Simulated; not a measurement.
# Ta2Sb: one candidate structure

Aim: relax Ta2Sb from this start, beta-cristobalite type (Fd-3m, No. 227), and see where it ends.

Program: an electronic-structure code. Level of theory: DFT PBE, scalar-relativistic, plane waves, PAW. These are calculated values, not measurements.

## (1) Starting point

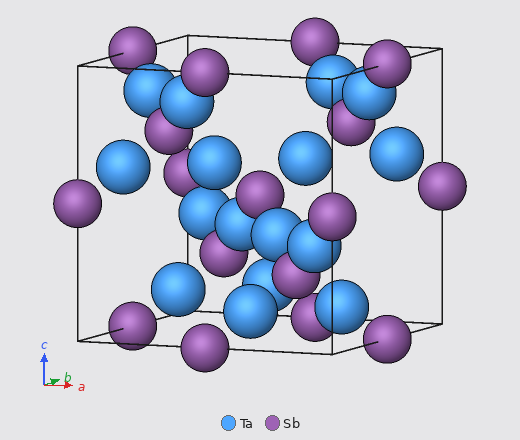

Start, viewed slightly off an axis; tantalum blue, antimony purple. The cell drawn here is the conventional one.

Structure file:

```
Ta Sb
1.0
     0.00000    4.35301    4.35301
     4.35301    0.00000    4.35301
     4.35301    4.35301    0.00000
Ta Sb
4 2
Direct
  0.62500 0.62500 0.62500
  0.12500 0.62500 0.62500
  0.62500 0.62500 0.12500
  0.62500 0.12500 0.62500
  0.50000 0.50000 0.50000
  0.75000 0.75000 0.75000
```

## (2) Quick check of gap, pressure and forces

The input, input.yaml:

```yaml
crystal:
  lattice:
    - [0.0, 4.3530082289, 4.3530082289]
    - [4.3530082289, 0.0, 4.3530082289]
    - [4.3530082289, 4.3530082289, 0.0]
  atoms:
    - { symbol: Ta, position: [0.625, 0.625, 0.625] }
    - { symbol: Ta, position: [0.125, 0.625, 0.625] }
    - { symbol: Ta, position: [0.625, 0.625, 0.125] }
    - { symbol: Ta, position: [0.625, 0.125, 0.625] }
    - { symbol: Sb, position: [0.5, 0.5, 0.5] }
    - { symbol: Sb, position: [0.75, 0.75, 0.75] }
basis:
  ecutwfc: 420
kpoints:
  mp_grid: { grid: [4, 4, 4] }
hamiltonian:
  xc: pbe
scf:
  occupations: { method: gaussian, width: 0.1 }
  lower_state_search: "off"
output:
  forces: true
  stress: true
  eigenvalues: true
```

Started as:

```bash
$ dft run input.yaml --threads 1 --pin off --max-ram 2560MiB --backend cpu --events-out ev --progress --plain --runs-dir out
```

What it wrote (excerpt; [...] marks lines left out):

```text
Warning: RAYON_NUM_THREADS=1 ignored (pool sized by the plan → 1); use --threads N
[...]
Pseudopotentials: kind: paw
Pseudopotential: Ta, paw, valence charge 13, recommended cutoff 420 eV (normal), Ta.paw
Pseudopotential: Sb, paw, valence charge 15, recommended cutoff 420 eV (normal), Sb.paw
Functional definition: PBE
[...]
Crystal: 6 atoms, lattice volume = 164.968 Å³
Basis set: ecut = 420 eV, 3215 PW (Γ), exchange–correlation on 90×90×90 points (8 copies of the dense FFT grid, shifted against one another)
Bands: 50, of which v1, the nominal top of the filled ones, is band 41 counted from 1 (40 counted from 0)
Symmetry: 48 space group operations
Space group: Fd-3m (ITA 227), of the structure as read, at distance tolerance 5.5e-5 Å
[...]
SCF converged after 7 iterations
Free energy (F): -52608.877659 eV
[...]
E sigma→0 (E₀):  -52608.859467 eV
Entropy (-TS):   -0.036383 eV (-6.064 meV/atom)
Fermi energy:    10.060273 eV
[...]
--- Forces (eV/Å), atoms counted from 1 ---
  atom   1  Ta     0.00000000     0.00000000    -0.00000000
  atom   2  Ta     0.00000000    -0.00000000     0.00000000
  atom   3  Ta    -0.00000000     0.00000000     0.00000000
  atom   4  Ta    -0.00000000    -0.00000000     0.00000000
  atom   5  Sb    -0.00000000    -0.00000000     0.00000000
  atom   6  Sb     0.00000000     0.00000000    -0.00000000
[...]
--- Stress (GPa, compression-positive) ---
      176.073150      -0.000000       0.000000
        0.000000     176.073150       0.000000
       -0.000000      -0.000000     176.073150
  P = ⅓ Tr σ = 176.0732 GPa (1760.732 kbar)
--- Band table (eV; the first three rows and the last of 8) ---
[...]
```

It took 2.8 s on 1 thread of Intel Xeon 6975P-C (Granite Rapids), shared host; peak memory 0.49 GiB.

From the probe: pressure 176.1 GPa, largest force 0.00 eV/Å, gap on this mesh none (metal). With stress or forces this large, a rough relaxation on a coarse mesh goes ahead of the careful one.

(Part 1 of 4 ends here.)
